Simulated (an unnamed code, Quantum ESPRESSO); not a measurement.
# Charging Be(0001), 4 layers, one monolayer of N on fcc sites, part 4 of 5

How does the Fermi level of Be(0001), 4 layers, one monolayer of N on fcc sites move as charge is added against a counter-electrode?

Quantum ESPRESSO 7.5; plane-wave DFT, PBE, GBRV ultrasoft pseudopotentials; geometry by the unnamed code with PAW datasets.

So far. Step 8 (Self-consistent run: charge 0.0272 e): The electrode's potential over the Fermi level goes from 11.408 to 14.739 eV, the far face's from 5.268 to 5.269 eV. Step 8 (Self-consistent run: charge 0.0272 e): Gauss's law asks for a slope of 180.95 q/A = 1.084 eV/Å in the gap; the run gives 1.085.

**10. Self-consistent run: constant Fermi level -4.0 eV**

GC-SCF turns the question round: the Fermi level is set (gcscf_mu, against the electrode) and the charge is found.

Contents of mu0.in:

```
&control
  prefix = 'mu0'
  outdir = './out'
  pseudo_dir = './pseudo'
  calculation = 'scf'
  tprnfor = .true.
/
&system
  ibrav = 0
  nat = 5
  ntyp = 2
  ecutwfc = 40
  ecutrho = 200
  occupations = 'smearing'
  smearing = 'mv'
  degauss = 0.02
  assume_isolated = 'esm'
  esm_bc = 'bc3'
  lgcscf = .true.
  gcscf_mu = -4.0
  gcscf_conv_thr = 0.001
/
&electrons
  conv_thr = 1e-09
  mixing_beta = 0.2
  electron_maxstep = 160
  mixing_mode = 'TF'
  diagonalization = 'rmm-davidson'
  diago_rmm_conv = .false.
  diago_full_acc = .true.
/
ATOMIC_SPECIES
  Be  9.0122  be_pbe_v1.4.uspp.F.UPF
  N   14.0070  n_pbe_v1.2.uspp.F.UPF
CELL_PARAMETERS angstrom
  2.29000000001942 0.00000000000000 0.00000000000000
  1.14500000000971 1.98319817468318 0.00000000000000
  0.00000000000000 0.00000000000000 23.38264500000000
ATOMIC_POSITIONS crystal
  Be  0.666666666667 0.666666666667 -0.079058285609
  Be  -0.000000000000 -0.000000000000 -0.002325520709
  Be  0.666666666667 0.666666666667 0.074038089127
  Be  -0.000000000000 -0.000000000000 0.159999755853
  N   0.333333333333 0.333333333333 0.206494681277
K_POINTS automatic
  12 12 1 0 0 0
```

Started as:

```bash
$ OMP_NUM_THREADS=1 mpirun -n 2 pw.x -nk 2 -in mu0.in > mu0.out
```

Output:

```text
[banner, memory and clock lines left out]
Program PWSCF v.7.5 starts
[citation notice left out]

[...]
Message from routine iosys:
[...]
Message from routine setup:
[...]
bravais-lattice index     =            0
     lattice parameter (alat)  =       4.3275  a.u.
     unit-cell volume          =     716.6248 (a.u.)^3
     number of atoms/cell      =            5
     number of atomic types    =            2
     number of electrons       =        21.00
     number of Kohn-Sham states=           15
     kinetic-energy cutoff     =      40.0000  Ry
     charge density cutoff     =     200.0000  Ry
     scf convergence threshold =      1.0E-09
     mixing beta               =       0.2000
     number of iterations used =            8  TF        mixing
     Exchange-correlation= SLA  PW   PBE  PBE
                           (   1   4   3   4   0   0   0)

     Effective Screening Medium Method
     Boundary Conditions: Vacuum-Slab-Metal
     total charge in unit cell        =   0.0000
     grid points for fit at edges     =        4

     >>>>> Grand-Canonical SCF is activated <<<<<
     Initial Total Charge  =     0.000000 e
     Target Fermi Energy   =    -4.000000 eV
     Thr. of Fermi Energy  =     0.001000 eV
     Wave-shift of Kerker  =     0.400000 bohr^-1
     Wave-shift of Hartree =     1.500000 bohr^-1
     Mixing Rate of Fermi  =     0.050000

[...]
PseudoPot. # 1 for Be read from file:
     ./pseudo/be_pbe_v1.4.uspp.F.UPF
     Pseudo is Ultrasoft, Zval =  4.0
     Generated by new atomic code, or converted to UPF format
     Using radial grid of  769 points,  6 beta functions with:
                l(1) =   0
                l(2) =   0
                l(3) =   0
                l(4) =   1
                l(5) =   1
                l(6) =   2
     Q(r) pseudized with 10 coefficients,  rinner =    1.000   1.000   1.000
                                                       1.000   1.000

     PseudoPot. # 2 for N  read from file:
     ./pseudo/n_pbe_v1.2.uspp.F.UPF
     Pseudo is Ultrasoft + core correction, Zval =  5.0
     Generated by new atomic code, or converted to UPF format
     Using radial grid of  729 points,  4 beta functions with:
                l(1) =   0
                l(2) =   0
                l(3) =   1
                l(4) =   1
     Q(r) pseudized with  8 coefficients,  rinner =    0.900   0.900   0.900

     atomic species   valence    mass     pseudopotential
     Be                4.00     9.01220     Be( 1.00)
     N                 5.00    14.00700     N ( 1.00)

      6 Sym. Ops. (no inversion) found

[...]
number of k points=    19  Marzari-Vanderbilt smearing, width (Ry)=  0.0200
[...]
Dense  grid:    34207 G-vectors     FFT dimensions: (  20,  20, 200)

     Smooth grid:    24411 G-vectors     FFT dimensions: (  18,  18, 180)

     Initial potential from superposition of free atoms

     starting charge      20.9994, renormalised to      21.0000

     negative rho (up, down):  9.950E-05 0.000E+00
     Starting wfcs are   24 randomized atomic wfcs

     Self-consistent Calculation

     iteration #  1     ecut=    40.00 Ry     beta= 0.20
     Davidson diagonalization with overlap
     ethr =  1.00E-05,  avg # of iterations = 62.7

     negative rho (up, down):  8.022E-05 0.000E+00

     total energy              =    -132.97363425 Ry
     estimated scf accuracy    <       0.13260960 Ry

     total charge of GC-SCF    =      -0.01012583 e
     the Fermi energy          =      -9.21771653 eV
                        (error :       5.21771653 eV)

     iteration #  2     ecut=    40.00 Ry     beta= 0.20
[...]
negative rho (up, down):  7.334E-05 0.000E+00

[...]
total energy              =    -132.92946083 Ry
     estimated scf accuracy    <       0.01862270 Ry

     total charge of GC-SCF    =      -0.01240928 e
     the Fermi energy          =      -6.59333998 eV
                        (error :       2.59333998 eV)

     iteration #  3     ecut=    40.00 Ry     beta= 0.20
     RMM-DIIS diagonalization
[...]
negative rho (up, down):  8.627E-05 0.000E+00

[...]
total energy              =    -132.89609657 Ry
     estimated scf accuracy    <       0.01360878 Ry

     total charge of GC-SCF    =      -0.02069840 e
     the Fermi energy          =      -5.72495498 eV
                        (error :       1.72495498 eV)

     iteration #  4     ecut=    40.00 Ry     beta= 0.20
     RMM-DIIS diagonalization
     c_bands:  1 eigenvalues not converged
[...]
negative rho (up, down):  7.657E-05 0.000E+00

[...]
total energy              =    -132.90333827 Ry
     estimated scf accuracy    <       0.00160435 Ry

     total charge of GC-SCF    =      -0.01855848 e
     the Fermi energy          =      -3.11499025 eV
                        (error :       0.88500975 eV)

     iteration #  5     ecut=    40.00 Ry     beta= 0.20
[...]
negative rho (up, down):  7.517E-05 0.000E+00

[...]
total energy              =    -132.90161379 Ry
     estimated scf accuracy    <       0.00530893 Ry

     total charge of GC-SCF    =      -0.02022145 e
     the Fermi energy          =      -3.98868592 eV
                        (error :       0.01131408 eV)

     iteration #  6     ecut=    40.00 Ry     beta= 0.20
     RMM-DIIS diagonalization
[...]
negative rho (up, down):  6.170E-05 0.000E+00

[...]
total energy              =    -132.90540291 Ry
     estimated scf accuracy    <       0.00075442 Ry

     total charge of GC-SCF    =      -0.01772410 e
     the Fermi energy          =      -3.23710791 eV
                        (error :       0.76289209 eV)

[...]
iteration # 28     ecut=    40.00 Ry     beta= 0.20
     RMM-DIIS diagonalization
     c_bands:  1 eigenvalues not converged
     c_bands:  2 eigenvalues not converged
     c_bands:  1 eigenvalues not converged
     c_bands:  2 eigenvalues not converged
     c_bands:  2 eigenvalues not converged
[...]
negative rho (up, down):  1.006E-04 0.000E+00

[...]
total energy              =    -132.90457263 Ry
     estimated scf accuracy    <          4.0E-09 Ry

     total charge of GC-SCF    =      -0.01687749 e
     the Fermi energy          =      -3.99947096 eV
                        (error :       0.00052904 eV)

     iteration # 29     ecut=    40.00 Ry     beta= 0.20
     RMM-DIIS diagonalization
     c_bands:  2 eigenvalues not converged
     c_bands:  2 eigenvalues not converged
     c_bands:  2 eigenvalues not converged
     c_bands:  1 eigenvalues not converged
     c_bands:  1 eigenvalues not converged
     c_bands:  2 eigenvalues not converged
[...]
negative rho (up, down):  1.141E-04 0.000E+00

[...]
total energy              =    -132.90458423 Ry
     estimated scf accuracy    <          2.4E-09 Ry

     total charge of GC-SCF    =      -0.01686998 e
     the Fermi energy          =      -3.99942862 eV
                        (error :       0.00057138 eV)

     iteration # 30     ecut=    40.00 Ry     beta= 0.20
[...]
negative rho (up, down):  1.250E-04 0.000E+00

[...]
total energy              =    -132.90459359 Ry
     estimated scf accuracy    <          1.2E-09 Ry

     total charge of GC-SCF    =      -0.01686408 e
     the Fermi energy          =      -3.99967018 eV
                        (error :       0.00032982 eV)

     iteration # 31     ecut=    40.00 Ry     beta= 0.20
     RMM-DIIS diagonalization
     c_bands:  1 eigenvalues not converged
     c_bands:  2 eigenvalues not converged
     c_bands:  1 eigenvalues not converged
[...]
negative rho (up, down):  1.436E-04 0.000E+00

[...]
End of self-consistent calculation

          k = 0.0000 0.0000 0.0000 (  3131 PWs)   bands (ev):

  -103.5398-103.2178-103.1866-103.1550 -21.5485 -13.9733 -12.4537 -10.4625
    -7.5522  -6.3132  -0.9883  -0.9883  -0.5383   0.7979   1.0547

          k = 0.0000 0.0962 0.0000 (  3133 PWs)   bands (ev):

  -103.5390-103.2170-103.1858-103.1542 -21.3672 -13.7749 -12.2512 -10.2617
    -7.3910  -6.0861  -1.6480  -1.1838  -0.4042   1.0486   1.3071

[...]
the Fermi energy is    -3.9999 ev

!    total energy              =    -132.90462196 Ry
     estimated scf accuracy    <          4.5E-10 Ry

!    total charge of GC-SCF    =      -0.01685755 e
     smearing contrib. (-TS)   =       0.00031360 Ry
     internal energy E=F+TS    =    -132.90493556 Ry

     The total energy is F=E-TS. E is the sum of the following terms:
     one-electron contribution =  -10946.97322485 Ry
     hartree contribution      =    5454.96562521 Ry
     xc contribution           =     -25.50152491 Ry
     ewald contribution        =    5384.59923296 Ry
     pot.stat. contrib. (-muN) =       0.00495603 Ry

     convergence has been achieved in  31 iterations

     negative rho (up, down):  1.436E-04 0.000E+00

     Forces acting on atoms (cartesian axes, Ry/au):

     atom    1 type  1   force =     0.00000000    0.00000000   -0.00197219
     atom    2 type  1   force =     0.00000000    0.00000000    0.00199160
     atom    3 type  1   force =     0.00000000    0.00000000   -0.00026386
     atom    4 type  1   force =     0.00000000    0.00000000   -0.00159484
     atom    5 type  2   force =     0.00000000    0.00000000    0.00192934

     Total force =     0.003767     Total SCF correction =     0.000266

[...]
```

Numbers from this step:

```
Fermi energy                                                   : -4.000 eV
charge found by GC-SCF                                         : -0.01686 e
vacuum line at the lower end of the cell, over the Fermi level : 5.255 eV
slope of the potential above                                   : -0.6727 eV/Å
vacuum line at the upper end of the cell, over the Fermi level : 3.999 eV
```

The potential energy, planar mean oscillates, so the rows of the table below give means over windows of 1.87 Å about each position, cut where the curve ends. Its maxima inside the range that stand out by 2 % of the span (Å: eV): -0.9: -1.08, 0.8: -1.31, 2.7: -0.415, 4.2: -7.40, 6.3: 7.39. Its minima: -1.9: -7.12, 0.0: -7.39, 1.8: -7.72, 3.5: -7.95, 4.8: -17.0.

Electrostatic potential energy of an electron; zero at the Fermi level. The potential energy, planar mean by z; means over each step:

| z (Å) | potential energy, planar mean (eV) |
| --- | --- |
| -10.75 | 5.26 |
| -8.88 | 5.26 |
| -7.01 | 5.26 |
| -5.14 | 5.24 |
| -3.27 | 3.06 |
| -1.40 | -4.63 |
| 0.47 | -4.97 |
| 2.34 | -4.39 |
| 4.21 | -9.92 |
| 6.08 | 5.42 |
| 7.95 | 6.51 |
| 9.82 | 5.26 |

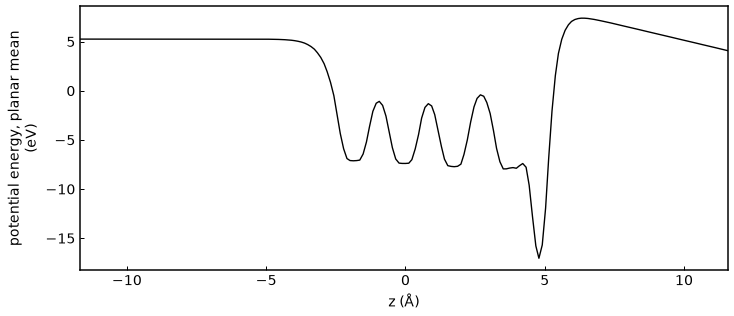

Potential energy, planar mean against z.

Gauss's law asks for a slope of 180.95 q/A = -0.672 eV/Å in the gap; the run gives -0.673.

**11. Self-consistent run: constant Fermi level -5.5 eV**

mu1.in, as its differences from the input of step 10:

```diff
@@ -1,3 +1,3 @@
 &control
-  prefix = 'mu0'
+  prefix = 'mu1'
   outdir = './out'
@@ -19,3 +19,3 @@
   lgcscf = .true.
-  gcscf_mu = -4.0
+  gcscf_mu = -5.5
   gcscf_conv_thr = 0.001
```

Started as:

```bash
$ OMP_NUM_THREADS=1 mpirun -n 2 pw.x -nk 2 -in mu1.in > mu1.out
```

Output:

```text
[banner, memory and clock lines left out]
Program PWSCF v.7.5 starts
[...]
Message from routine iosys:
[...]
Message from routine setup:
[...]
number of electrons       =        21.00
     number of Kohn-Sham states=           15
     kinetic-energy cutoff     =      40.0000  Ry
     charge density cutoff     =     200.0000  Ry
[...]
number of k points=    19  Marzari-Vanderbilt smearing, width (Ry)=  0.0200
[...]
Dense  grid:    34207 G-vectors     FFT dimensions: (  20,  20, 200)
[...]
negative rho (up, down):  9.950E-05 0.000E+00
     Starting wfcs are   24 randomized atomic wfcs
[...]
negative rho (up, down):  7.994E-05 0.000E+00
[...]
estimated scf accuracy    <       0.11736330 Ry
[...]
the Fermi energy          =      -9.29271653 eV
[...]
negative rho (up, down):  7.302E-05 0.000E+00
[...]
estimated scf accuracy    <       0.01953509 Ry
[...]
the Fermi energy          =      -7.51100265 eV
[...]
negative rho (up, down):  8.479E-05 0.000E+00
[...]
estimated scf accuracy    <       0.01372157 Ry
[...]
the Fermi energy          =      -6.83588874 eV
[...]
negative rho (up, down):  7.405E-05 0.000E+00
[...]
estimated scf accuracy    <       0.00176046 Ry
[...]
the Fermi energy          =      -4.70065055 eV
[...]
negative rho (up, down):  7.286E-05 0.000E+00
[...]
estimated scf accuracy    <       0.00588242 Ry
[...]
the Fermi energy          =      -5.58340173 eV
[...]
negative rho (up, down):  6.028E-05 0.000E+00
[...]
estimated scf accuracy    <       0.00065941 Ry
[...]
the Fermi energy          =      -4.90282880 eV
[...]
negative rho (up, down):  4.634E-05 0.000E+00
[...]
estimated scf accuracy    <       0.00104814 Ry
[...]
the Fermi energy          =      -5.39015933 eV
[...]
negative rho (up, down):  4.136E-05 0.000E+00
[...]
estimated scf accuracy    <       0.00068972 Ry
[...]
the Fermi energy          =      -5.67193103 eV
[...]
negative rho (up, down):  3.520E-05 0.000E+00
[...]
estimated scf accuracy    <       0.00033724 Ry
[...]
the Fermi energy          =      -5.53085541 eV
[...]
negative rho (up, down):  2.592E-05 0.000E+00
[...]
estimated scf accuracy    <       0.00003160 Ry
[...]
the Fermi energy          =      -5.46021069 eV
[...]
negative rho (up, down):  2.177E-05 0.000E+00
[...]
estimated scf accuracy    <       0.00002616 Ry
[...]
the Fermi energy          =      -5.50288118 eV
[...]
negative rho (up, down):  1.648E-05 0.000E+00
[...]
estimated scf accuracy    <       0.00006968 Ry
[...]
the Fermi energy          =      -5.48313566 eV
[...]
negative rho (up, down):  1.097E-05 0.000E+00
[...]
estimated scf accuracy    <       0.00000887 Ry
[...]
the Fermi energy          =      -5.49364884 eV
[...]
negative rho (up, down):  9.918E-06 0.000E+00
[...]
estimated scf accuracy    <       0.00000283 Ry
[...]
the Fermi energy          =      -5.53323998 eV
[...]
negative rho (up, down):  7.095E-06 0.000E+00
[...]
estimated scf accuracy    <       0.00000095 Ry
[...]
the Fermi energy          =      -5.49961950 eV
[...]
negative rho (up, down):  6.017E-06 0.000E+00
[...]
estimated scf accuracy    <       0.00000652 Ry
[...]
the Fermi energy          =      -5.49316227 eV
[...]
negative rho (up, down):  5.904E-06 0.000E+00
[...]
estimated scf accuracy    <       0.00000058 Ry
[...]
the Fermi energy          =      -5.49236813 eV
[...]
negative rho (up, down):  7.518E-06 0.000E+00
[...]
estimated scf accuracy    <       0.00000046 Ry
[...]
the Fermi energy          =      -5.48880312 eV
[...]
negative rho (up, down):  1.661E-05 0.000E+00
[...]
estimated scf accuracy    <       0.00000019 Ry
[...]
the Fermi energy          =      -5.49805047 eV
[...]
negative rho (up, down):  2.350E-05 0.000E+00
[...]
estimated scf accuracy    <       0.00000005 Ry
[...]
the Fermi energy          =      -5.49607851 eV
[...]
negative rho (up, down):  4.705E-05 0.000E+00
[...]
estimated scf accuracy    <       0.00000004 Ry
[...]
the Fermi energy          =      -5.49848977 eV
[...]
negative rho (up, down):  6.933E-05 0.000E+00
[...]
estimated scf accuracy    <       0.00000003 Ry
[...]
the Fermi energy          =      -5.49914576 eV
[...]
negative rho (up, down):  9.015E-05 0.000E+00
[...]
estimated scf accuracy    <       0.00000002 Ry
[...]
the Fermi energy          =      -5.49802668 eV
[...]
negative rho (up, down):  1.355E-04 0.000E+00
[...]
estimated scf accuracy    <          9.3E-09 Ry
[...]
the Fermi energy          =      -5.49854453 eV
[...]
negative rho (up, down):  1.302E-04 0.000E+00
[...]
estimated scf accuracy    <       0.00000001 Ry
[...]
the Fermi energy          =      -5.50023182 eV
[...]
negative rho (up, down):  1.329E-04 0.000E+00
[...]
estimated scf accuracy    <          2.2E-09 Ry
[...]
the Fermi energy          =      -5.49982204 eV
[...]
negative rho (up, down):  1.396E-04 0.000E+00
[...]
estimated scf accuracy    <          2.1E-09 Ry
[...]
the Fermi energy          =      -5.49975716 eV
[...]
negative rho (up, down):  1.456E-04 0.000E+00
[...]
the Fermi energy is    -5.4997 ev
!    total energy              =    -132.90310658 Ry
     estimated scf accuracy    <          7.8E-10 Ry
!    total charge of GC-SCF    =      -0.01065680 e
     smearing contrib. (-TS)   =       0.00033013 Ry
     internal energy E=F+TS    =    -132.90343670 Ry
[...]
one-electron contribution =  -10944.66239981 Ry
     hartree contribution      =    5452.65201602 Ry
     xc contribution           =     -25.49659381 Ry
     ewald contribution        =    5384.59923296 Ry
[...]
convergence has been achieved in  28 iterations
     negative rho (up, down):  1.456E-04 0.000E+00
[...]
Total force =     0.004293     Total SCF correction =     0.000228
[...]
```

Numbers from this step:

| Property | Result |
| --- | --- |
| Fermi energy | -5.500 eV |
| charge found by GC-SCF | -0.01066 e |
| vacuum line at the lower end of the cell, over the Fermi level | 5.256 eV |
| slope of the potential above | -0.4253 eV/Å |
| vacuum line at the upper end of the cell, over the Fermi level | 5.499 eV |

Gauss's law asks for a slope of 180.95 q/A = -0.425 eV/Å in the gap; the run gives -0.425.

[end of part 4 of 5]

[Logs are printed without paths, hosts, clocks, repeated set-up lines and the standing remarks that a program may print on its own settings, such as how far it seeks lower states.]

[Hosts, paths, dates, database ids (printed as entryN), source tags and the programs' standing remarks are cut or masked in the printed files.]

[Maps of the electrostatic potential energy from the unnamed code leave out the sawtooth potential of an applied field or a dipole correction, so their vacuum need not be flat; planar profiles and work functions include it.]
